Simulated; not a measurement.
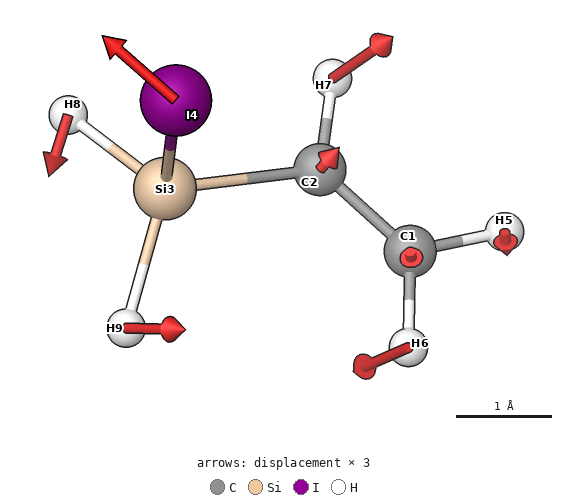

This is a relaxation of C$_{2}$H$_{5}$ISi (coarse preliminary run). The starting structure is drawn; red arrows show the displacements, 3 times their true length. The two geometries are superimposed by the best rigid fit.

A ball-and-stick model, seen at a tilt.

The start comes from a force field.

The calculation used RKS PBE-D4/def2-SVP. Set-up: force threshold 0.03 eV/Å; at most 200 steps.

**Describe the change and its energy.**

After 7 geometry steps the energy has fallen by 31.0 kJ/mol. Largest force component: 4.7 eV/Å at the start, 0.014 eV/Å at the end. The largest moves after the best rigid fit, 0.38 Å, are those of H6 and H7. Largest moves by element: H 0.38 Å, I 0.35 Å, C 0.12 Å, Si 0.02 Å. Some distances before and after: Si3–I4 2.365 → 2.479 Å, C1–C2 1.283 → 1.349 Å, C2–Si3 1.833 → 1.868 Å, C1–H6 1.134 → 1.104 Å. Bond angles that change, for instance: C2–Si3–H8 107.1° → 112.2°, I4–Si3–H9 112.8° → 108.2°, H5–C1–H6 111.5° → 116.1°. Among other motions, groups turn about C2–Si3 by about 20°. The run took of the order of 30 core-seconds on a shared host.

Hardware: 4 threads of Arm Neoverse V1. The machine was shared with other jobs. The program was a development build.
